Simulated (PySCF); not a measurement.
**C₄H₃ClNP: a tour of settings**

Which settings matter for C₄H₃ClNP (`Clc1cpccn1`), and how do bad ones show?

Programs: PySCF 2.14.0, with density-fitted response routines of our own. Each step states its level of theory. These are calculated values for one molecule, in the gas phase or a continuum, unless marked as measured. Atoms count from 0, in the outputs and in this text.

## (1) The molecule as given

10 atoms, charge 0, multiplicity 1; geometry from: GFN2-xTB.

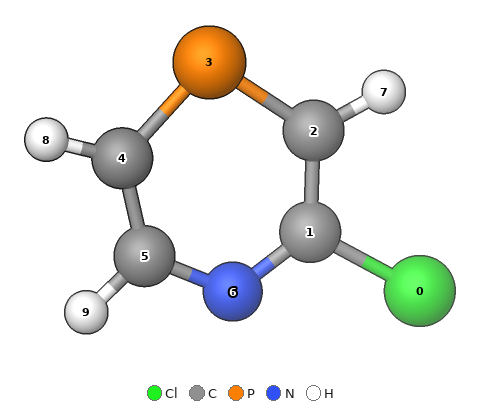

As it starts; chlorine green, carbon grey, phosphorus orange, nitrogen blue, hydrogen white, atoms numbered.

## (2) Shielding tensors: PBE0/pcSseg-1

Job settings and geometry (Å):

```
{"job": {"kind": "nmr", "xc": "PBE0", "basis": "pcSseg-1"}, "charge": 0, "multiplicity": 1}
Cl     2.367871    -1.823727    -0.055379
C      1.035798    -0.716303    -0.017061
C      1.315418     0.626723     0.144033
P      0.078515     1.840499     0.197924
C     -1.312818     0.817838     0.005469
C     -1.241973    -0.552351    -0.136128
N     -0.141498    -1.283255    -0.149137
H      2.346382     0.936475     0.241091
H     -2.286289     1.289106    -0.002025
H     -2.152525    -1.130349    -0.251316
```

Method: GIAO PBE0/pcSseg-1 NMR shielding, non-relativistic, gas phase.

The run is started by

```bash
> OMP_NUM_THREADS=1 python probes_run.py task.json out
```

The driver reads the jobs from task.json and runs them one after another.

Standard output:

```text
coarse grid: 10520 points
cycle   1  E = -1009.8513624000  dE =  1.272e+00  |g| = 4.032e-01  |ddm| = 3.399e+00
cycle   2  E = -1009.8150338275  dE =  3.633e-02  |g| = 5.765e-01  |ddm| = 8.610e-01
cycle   3  E = -1009.8898109841  dE = -7.478e-02  |g| = 7.520e-02  |ddm| = 5.289e-01
cycle   4  E = -1009.8906560417  dE = -8.451e-04  |g| = 5.234e-02  |ddm| = 1.251e-01
cycle   5  E = -1009.8914204086  dE = -7.644e-04  |g| = 9.960e-03  |ddm| = 5.819e-02
cycle   6  E = -1009.8914435728  dE = -2.316e-05  |g| = 2.907e-03  |ddm| = 1.286e-02
cycle   7  E = -1009.8914451533  dE = -1.580e-06  |g| = 1.321e-03  |ddm| = 4.084e-03
final grid: 95616 points
cycle   8  E = -1009.9314620227  dE = -2.481e-05  |g| = 6.729e-03  |ddm| = 2.494e-02
cycle   9  E = -1009.9314459461  dE =  1.608e-05  |g| = 9.901e-03  |ddm| = 1.619e-02
cycle  10  E = -1009.9314731480  dE = -2.720e-05  |g| = 1.169e-03  |ddm| = 1.195e-02
cycle  11  E = -1009.9314734263  dE = -2.783e-07  |g| = 6.076e-04  |ddm| = 1.889e-03
cycle  12  E = -1009.9314735204  dE = -9.412e-08  |g| = 8.201e-05  |ddm| = 6.168e-04
cycle  13  E = -1009.9314735218  dE = -1.401e-09  |g| = 3.387e-05  |ddm| = 1.115e-04
cycle  14  E = -1009.9314735221  dE = -2.203e-10  |g| = 1.248e-05  |ddm| = 3.629e-05
converged SCF energy = -1009.9314735221

GIAO shielding tensors (ppm)
atom      isotropic    diamagn.    paramagn.     s11        s22        s33       span
  0 Cl     592.946    1145.538    -552.591    374.641    420.801    983.396    608.755
  1 C       21.384     250.249    -228.866    -75.051     45.437     93.765    168.815
  2 C       29.642     262.009    -232.368   -128.709     52.358    165.276    293.984
  3 P       32.555     966.289    -933.734   -322.663    -96.600    516.930    839.593
  4 C       33.894     264.506    -230.612   -135.689     49.704    187.667    323.356
  5 C       28.932     249.998    -221.066    -78.659     22.267    143.188    221.846
  6 N      -87.144     330.957    -418.100   -383.341   -143.606    265.516    648.857
  7 H       22.708      30.493      -7.785     18.978     19.950     29.196     10.218
  8 H       23.046      30.602      -7.556     19.495     22.147     27.495      8.000
  9 H       22.572      29.393      -6.821     17.627     23.441     26.649      9.022
```

It took 14 s on 1 thread of AMD EPYC 7R43, shared host; peak memory 0.67 GiB.

Shifts follow as δ = σ(reference) − σ, with reference shieldings (ppm) from runs at the same level and on the same kind of geometry: 1H TMS 31.72, 13C TMS 186.9, 15N NH3 267.7, 31P H3PO4 318.4, 35Cl HCl 950. The references are single molecules in the gas phase, so shifts against H2O, NH3, PH3, H3PO4 or CFCl3 are not on the usual liquid scales and can be off by tens of ppm.

```tsv
atoms	environment	σ (ppm)	δ (ppm)	δ scaled to CDCl3
C1	aromatic carbon bearing chlorine	21.4	165.5	159.7
C5	aromatic CH next to a ring nitrogen	28.9	158.0	152.3
C2	aromatic CH	29.6	157.3	151.6
C4	aromatic CH	33.9	153.0	147.4
H9	hydrogen on an aromatic CH next to a ring nitrogen	22.57	9.14	8.73
H7	hydrogen on an aromatic CH	22.71	9.01	8.60
H8	hydrogen on an aromatic CH	23.05	8.67	8.28
Cl0	chlorine bonded to C	593	357	–
P3	phosphorus bonded to 2 C, in a 6-membered ring	32.6	285.8	–
N6	pyridine-type ring nitrogen	-87.1	354.9	–
```

The scaled column applies a straight-line fit of computed shieldings to shifts measured in CDCl3, with any fitted terms for Cl, Br or S neighbours (root-mean-square error 0.16 ppm for H, 1.9 ppm for C).

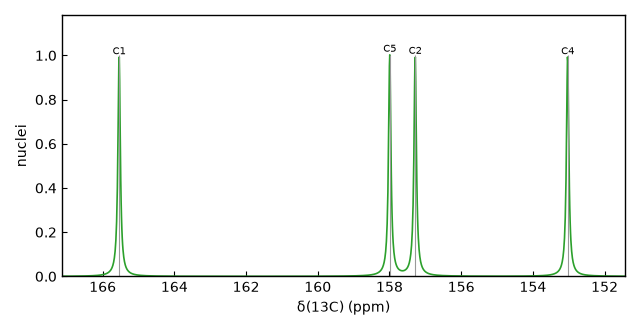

13C lines at the computed shifts, without couplings. Lines are broadened to a width of 0.08 ppm (Lorentzian).

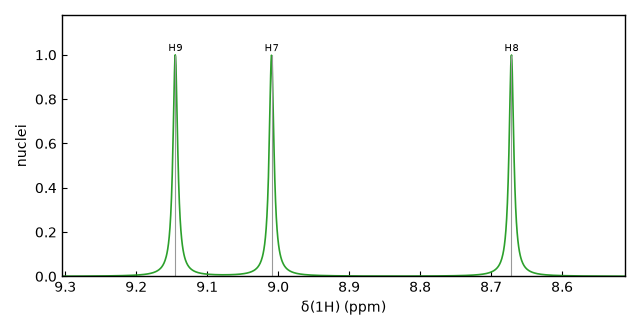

1H lines at the computed shifts, without couplings. Lines are broadened to a width of 0.01 ppm (Lorentzian).

Charges from the same density, by scheme (e):

```tsv
atoms	Mulliken	IAO	Hirshfeld	ESP fit
Cl0	-0.07	-0.02	-0.04	-0.10
C1	0.15	0.14	0.08	0.19
C2	-0.33	-0.42	-0.12	0.02
P3	0.54	0.45	0.15	-0.06
C4	-0.46	-0.42	-0.11	-0.11
C5	0.16	0.01	0.03	0.21
N6	-0.40	-0.27	-0.16	-0.41
```

ESP fit charges:

```tsv
atom	value (e)
Cl0	-0.10
C1	0.19
C2	0.02
P3	-0.06
C4	-0.11
C5	0.21
N6	-0.41
H7	0.09
H8	0.11
H9	0.06
```

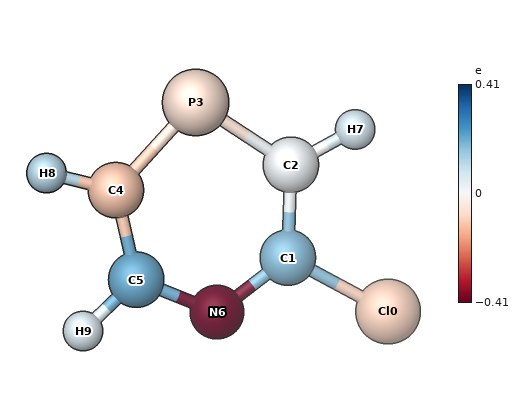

ESP fit charges, as colours on the atoms.

Mayer bond orders: Cl0–C1 1.05, C1–C2 1.31, C2–P3 1.33, P3–C4 1.31, C4–C5 1.41, C5–N6 1.48, N6–C1 1.50.

Ring of atoms C1, C2, P3, C4, C5, N6: NICS(0) -6.6, NICS(1) -10.2, NICS(1)zz -24.7 ppm (means of both faces).

## (3) TDDFT and polarisability: PBE0/def2-SVPD

The job, as its differences from that of step 2:

```diff
@@ -1,2 +1,2 @@
-{"job": {"kind": "nmr", "xc": "PBE0", "basis": "pcSseg-1"}, "charge": 0, "multiplicity": 1}
+{"job": {"kind": "uv", "xc": "PBE0", "basis": "def2-SVPD", "nstates": 6, "ntriplets": 2}, "charge": 0, "multiplicity": 1}
 Cl     2.367871    -1.823727    -0.055379
```

With the program's defaults for keys left out, this is: TDDFT PBE0/def2-SVPD, vertical, gas phase, core orbitals frozen in the response.

Standard output:

```text
coarse grid: 10520 points
cycle   1  E = -1009.4608654108  dE =  1.211e+00  |g| = 3.835e-01  |ddm| = 7.537e+00
cycle   2  E = -1009.4255611472  dE =  3.530e-02  |g| = 5.543e-01  |ddm| = 2.836e+00
cycle   3  E = -1009.4975295864  dE = -7.197e-02  |g| = 7.286e-02  |ddm| = 1.805e+00
cycle   4  E = -1009.4984043474  dE = -8.748e-04  |g| = 4.824e-02  |ddm| = 2.285e-01
cycle   5  E = -1009.4990685084  dE = -6.642e-04  |g| = 9.679e-03  |ddm| = 1.233e-01
cycle   6  E = -1009.4990923670  dE = -2.386e-05  |g| = 2.676e-03  |ddm| = 2.411e-02
cycle   7  E = -1009.4990940052  dE = -1.638e-06  |g| = 1.147e-03  |ddm| = 8.451e-03
final grid: 95616 points
cycle   8  E = -1009.6090934160  dE = -1.988e-05  |g| = 6.294e-03  |ddm| = 9.254e-02
cycle   9  E = -1009.6090757955  dE =  1.762e-05  |g| = 9.884e-03  |ddm| = 3.446e-02
cycle  10  E = -1009.6091045161  dE = -2.872e-05  |g| = 1.061e-03  |ddm| = 2.307e-02
cycle  11  E = -1009.6091048094  dE = -2.933e-07  |g| = 4.183e-04  |ddm| = 3.954e-03
cycle  12  E = -1009.6091048530  dE = -4.362e-08  |g| = 7.381e-05  |ddm| = 1.600e-03
cycle  13  E = -1009.6091048543  dE = -1.284e-09  |g| = 3.438e-05  |ddm| = 2.872e-04
cycle  14  E = -1009.6091048545  dE = -2.549e-10  |g| = 8.900e-06  |ddm| = 1.042e-04
converged SCF energy = -1009.6091048545

Static polarisability (au): isotropic 89.786, principal 55.266 93.833 120.259

Singlet excitations
state   eV       nm        f      main configurations
  1   4.1698    297.3   0.00812   H-1->L 0.98
  2   4.5744    271.0   0.03214   H->L 0.86, H-2->L+1 0.11
  3   4.9084    252.6   0.00015   H-1->L+1 0.95
  4   4.9735    249.3   0.00777   H-3->L 0.93
  5   5.4331    228.2   0.02330   H-2->L 0.64, H->L+1 0.30
  6   5.8066    213.5   0.00010   H-3->L+1 0.97

Triplet excitations (Tamm-Dancoff, eV): 3.4495 3.4813
```

Run time: 14 s. Hardware: 1 thread of AMD EPYC 7R43, shared host; peak memory 0.69 GiB.

The orbitals next to the gap, with their largest atomic shares:

```tsv
orbital	eV	atoms
HOMO−3	-8.68	P3 33 %, Cl0 32 %, N6 19 %
HOMO−2	-8.46	P3 29 %, C2 26 %, N6 17 %
HOMO−1	-8.02	N6 38 %, P3 18 %, C5 10 %
HOMO	-7.95	Cl0 30 %, C4 21 %, C1 13 %
LUMO	-2.42	P3 39 %, N6 16 %, C2 15 %
LUMO+1	-1.44	C1 18 %, C5 18 %, C4 18 %
LUMO+2	0.45	Cl0 36 %, P3 19 %, C1 12 %
```

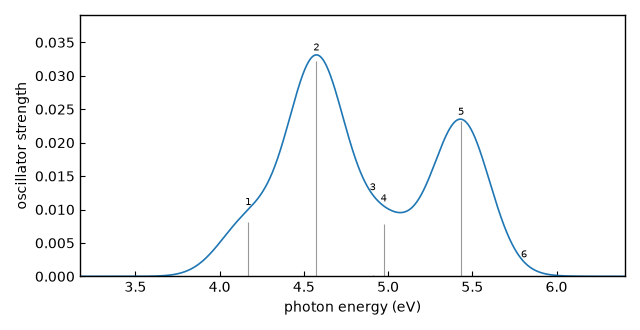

Absorption spectrum from the 6 singlet states computed; above the last one it falls off for lack of states. Lines are broadened to a width of 0.40 eV (Gaussian).

Further results of this job:

```tsv
property	computed
dipole moment (D)	2.28
polarisability (Å³)	13.30
HOMO–LUMO gap (eV)	5.53
−ε(HOMO) (eV)	7.95
```

## (4) Shielding tensors: B97-D/3-21G

The job, as its differences from that of step 3:

```diff
@@ -1,2 +1,2 @@
-{"job": {"kind": "uv", "xc": "PBE0", "basis": "def2-SVPD", "nstates": 6, "ntriplets": 2}, "charge": 0, "multiplicity": 1}
+{"job": {"kind": "nmr", "xc": "B97-D", "basis": "3-21G", "pop": false, "scf": {"max_cycle": 95}}, "charge": -2, "multiplicity": 1}
 Cl     2.367871    -1.823727    -0.055379
```

With the program's defaults for keys left out, this is: GIAO B97-D/3-21G NMR shielding, non-relativistic, gas phase.

Standard output:

```text
final grid: 95616 points
cycle   1  E = -1004.8376251963  dE =  9.029e-01  |g| = 7.696e-01  |ddm| = 4.233e+00
cycle   2  E = -1003.8543390917  dE =  9.833e-01  |g| = 1.718e+00  |ddm| = 1.127e+01
cycle   3  E = -1004.8847111401  dE = -1.030e+00  |g| = 6.332e-01  |ddm| = 1.122e+01
cycle   4  E = -1005.0000744719  dE = -1.154e-01  |g| = 2.686e-01  |ddm| = 1.324e+00
cycle   5  E = -1005.0072216609  dE = -7.147e-03  |g| = 1.995e-01  |ddm| = 7.304e-01
cycle   6  E = -1005.0175338109  dE = -1.031e-02  |g| = 8.497e-02  |ddm| = 5.055e-01
cycle   7  E = -1005.0186514723  dE = -1.118e-03  |g| = 5.413e-02  |ddm| = 3.707e-01
cycle   8  E = -1005.0195723492  dE = -9.209e-04  |g| = 1.441e-02  |ddm| = 1.916e-01
cycle   9  E = -1005.0196368679  dE = -6.452e-05  |g| = 3.555e-03  |ddm| = 3.796e-02
cycle  10  E = -1005.0196407779  dE = -3.910e-06  |g| = 9.878e-04  |ddm| = 8.732e-03
cycle  11  E = -1005.0196410624  dE = -2.844e-07  |g| = 1.351e-04  |ddm| = 1.566e-03
cycle  12  E = -1005.0196410673  dE = -4.976e-09  |g| = 5.896e-05  |ddm| = 3.618e-04
cycle  13  E = -1005.0196410682  dE = -8.342e-10  |g| = 2.414e-05  |ddm| = 1.552e-04
converged SCF energy = -1005.0196410682

GIAO shielding tensors (ppm)
atom      isotropic    diamagn.    paramagn.     s11        s22        s33       span
  0 Cl     821.922    1142.911    -320.989    625.932    746.545   1093.288    467.355
  1 C       59.929     254.199    -194.271    -38.985     29.132    189.639    228.625
  2 C      104.927     256.176    -151.249     47.049     86.638    181.093    134.044
  3 P      547.944     966.518    -418.574    388.136    493.425    762.272    374.136
  4 C       94.840     257.466    -162.626     57.803     68.579    158.138    100.336
  5 C       63.962     247.951    -183.988     21.567     33.675    136.645    115.077
  6 N      128.109     339.305    -211.196     96.333    127.855    160.140     63.808
  7 H       41.327      34.834       6.493     32.103     37.903     53.975     21.871
  8 H       41.415      34.759       6.656     30.809     36.169     57.269     26.460
  9 H       37.385      32.544       4.841     26.869     33.175     52.112     25.243
```

Run time: 6.8 s. Hardware: 1 thread of AMD EPYC 7R43, shared host; peak memory 0.49 GiB.

It converged, yet the result is unsound: the charge was changed to -2, at the geometry of the original. Its HOMO lies at 9.11 eV, against -7.96 eV in step 2 (PBE0/pcSseg-1), a different level, so the two don't compare directly.

## (5) Ultraviolet spectrum: M06-2X/pcseg-1

Job settings and geometry (Å):

```
{"job": {"kind": "uv", "xc": "M06-2X", "basis": "pcseg-1", "nstates": 25, "ntriplets": 5, "tda": false, "scf": {"max_cycle": 53}}, "charge": 0, "multiplicity": 1}
Cl     2.367871    -1.823727    -0.055379
C      1.701834    -1.270015    -0.036220
C      1.315418     0.626723     0.144033
P      0.078515     1.840499     0.197924
C     -1.312818     0.817838     0.005469
C     -1.241973    -0.552351    -0.136128
N     -0.141498    -1.283255    -0.149137
H      2.346382     0.936475     0.241091
H     -2.286289     1.289106    -0.002025
H     -2.152525    -1.130349    -0.251316
```

Method: M06-2X/pcseg-1.

Standard output:

```text
NotImplementedError: meta-GGA kernel
```

Wall time 8.4 s (1 thread of AMD EPYC 7R43, shared host); peak memory 0.57 GiB.

Diagnosis: This response code has no terms for the kinetic-energy density, so it refuses meta-GGA functionals here. Cure: take a GGA or a hybrid, or another code.

## (6) Shielding tensors: HSE06/def2-TZVP in water

Job settings and geometry (Å):

```
{"job": {"kind": "nmr", "xc": "HSE06", "basis": "def2-TZVP", "solvent": "water", "pop": false, "scf": {"conv": 1e-11}}, "charge": 0, "multiplicity": 1}
Cl     2.367871    -1.823727    -0.055379
C      1.035798    -0.716303    -0.017061
C      1.315418     0.626723     0.144033
P      0.078515     1.840499     0.197924
C     -1.312818     0.817838     0.005469
C     -1.241973    -0.552351    -0.136128
N     -0.141498    -1.283255    -0.149137
H      2.346382     0.936475     0.241091
H     -2.286289     1.289106    -0.002025
H     -2.152525    -1.130349    -0.251316
```

Level: GIAO HSE06/def2-TZVP NMR shielding, non-relativistic, IEF-PCM water.

Standard output:

```text
final grid: 95616 points
cycle   1  E = -1010.1107180215  dE =  1.212e+00  |g| = 4.191e-01  |ddm| = 2.886e+00
cycle   2  E = -1010.0637686177  dE =  4.695e-02  |g| = 6.072e-01  |ddm| = 7.868e-01
cycle   3  E = -1010.1498880652  dE = -8.612e-02  |g| = 7.229e-02  |ddm| = 4.782e-01
cycle   4  E = -1010.1506333800  dE = -7.453e-04  |g| = 4.998e-02  |ddm| = 9.618e-02
cycle   5  E = -1010.1512853875  dE = -6.520e-04  |g| = 1.233e-02  |ddm| = 4.070e-02
cycle   6  E = -1010.1513233550  dE = -3.797e-05  |g| = 2.482e-03  |ddm| = 1.239e-02
cycle   7  E = -1010.1513243805  dE = -1.026e-06  |g| = 1.022e-03  |ddm| = 3.187e-03
cycle   8  E = -1010.1513246165  dE = -2.360e-07  |g| = 3.176e-04  |ddm| = 1.164e-03
cycle   9  E = -1010.1513246182  dE = -1.713e-09  |g| = 8.814e-05  |ddm| = 3.486e-04
cycle  10  E = -1010.1513246212  dE = -3.008e-09  |g| = 2.005e-05  |ddm| = 1.184e-04
cycle  11  E = -1010.1513246201  dE =  1.065e-09  |g| = 9.645e-06  |ddm| = 2.042e-05
cycle  12  E = -1010.1513246201  dE = -2.001e-11  |g| = 2.575e-06  |ddm| = 8.323e-06
cycle  13  E = -1010.1513246201  dE = -2.501e-12  |g| = 1.013e-06  |ddm| = 3.135e-06
converged SCF energy = -1010.1513246201

GIAO shielding tensors (ppm)
atom      isotropic    diamagn.    paramagn.     s11        s22        s33       span
  0 Cl     586.721    1144.940    -558.219    354.037    414.766    991.359    637.323
  1 C       22.889     251.017    -228.128    -74.029     50.740     91.957    165.986
  2 C       30.953     253.242    -222.289   -126.301     51.171    167.989    294.290
  3 P       -6.461     964.504    -970.965   -364.366   -133.080    478.062    842.428
  4 C       33.465     252.077    -218.612   -136.716     46.300    190.813    327.529
  5 C       29.617     254.020    -224.403    -77.691     21.182    145.360    223.051
  6 N      -68.869     325.546    -394.415   -329.056   -134.413    256.863    585.918
  7 H       22.506      29.595      -7.089     17.945     20.078     29.494     11.549
  8 H       22.672      29.301      -6.630     18.483     21.930     27.603      9.120
  9 H       22.567      29.240      -6.674     17.953     22.931     26.817      8.864
```

Wall time 38 s (1 thread of AMD EPYC 7R43, shared host); peak memory 1.3 GiB.

Key values: σ C1 22.9, C5 29.6, C2 31.0, C4 33.5, H7 22.51, H9 22.57 ppm.

## (7) Run by run: NMR shifts

Isotropic shieldings (ppm) of some atoms, chosen among heavy atoms and hydrogens apart, with basis size and wall time:

```tsv
run	C1	C2	H7	H8	Cl0	P3	N6	functions	time
PBE0/pcSseg-1	21.4	29.6	22.71	23.05	593	32.6	-87.1	148	14 s
HSE06/def2-TZVP in water	22.9	31.0	22.51	22.67	587	-6.5	-68.9	247	38 s
```

## (8) Results

| quantity | value |
| --- | --- |
| 13C shifts against TMS (PBE0/pcSseg-1) | 165.5, 158.0, 157.3, 153.0 ppm |
| 1H shifts against TMS (PBE0/pcSseg-1) | 9.14, 9.01, 8.67 ppm |
| 35Cl shifts against HCl (PBE0/pcSseg-1) | 357 ppm |
| 31P shifts against H3PO4 (PBE0/pcSseg-1) | 285.8 ppm |
| 15N shifts against NH3 (PBE0/pcSseg-1) | 354.9 ppm |
| lowest singlet (PBE0/def2-SVPD) | 4.17 eV (297 nm), f = 0.008 |
| brightest single state of those computed | state 2, 4.57 eV, f = 0.032 |
| lowest triplet | 3.45 eV |
| range of the shielding of P3 | -6.5 to 32.6 ppm |
| property runs in this session | 5, of which 1 failed and 1 gave unsound results |

**Reading.** Single values in the summary come from the first run of each kind that ended normally (PBE0/pcSseg-1; PBE0/def2-SVPD), which need not be the best level. At PBE0/pcSseg-1: The largest span, 840 ppm, is at P3, where the paramagnetic term is -934 ppm. NICS(1)zz of -25 ppm above the planar ring from C1 marks a diatropic (aromatic) ring current. The lowest singlet, at 4.17 eV, is HOMO−1→LUMO 0.98 and is weak; of the 6 states computed, the strongest absorption comes from state 2 at 4.57 eV. The lowest triplet lies 0.72 eV below the lowest singlet (triplets in Tamm-Dancoff, singlets in full TDDFT). Across the 2 runs the shielding of P3 moves most, between -6.5 (HSE06/def2-TZVP in water) and 32.6 ppm (PBE0/pcSseg-1).
